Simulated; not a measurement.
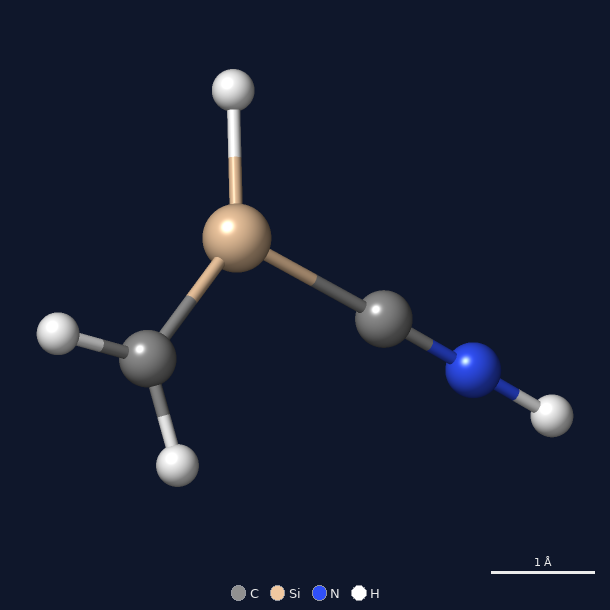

Figure made from data computed with an electronic-structure code.

The species has charge +1 and is a spin singlet.

Q: Give the formula.

A: C₂H₄NSi⁺, 8 atoms: 2 carbon, 4 hydrogen, 1 nitrogen and 1 silicon.

Q: How many atoms are distinct by symmetry?

A: 8: 1 C, 1 Si, 1 C, 1 N, 1 H, 1 H, 1 H, 1 H.

Q: How many bonds of each kind are drawn?

A: 2 C–Si, 2 C–H, 1 N–H, 1 C–N, 1 Si–H. Sticks follow a distance rule.

Q: Which point group does it belong to?

A: Cs.

Cost: the PBE0-D4/def2-TZVP relaxation behind this (8 atoms in its input) took 46 s (wall time) on 2 threads of Intel Xeon Platinum 8259CL. The host was shared, and the program was a development build.
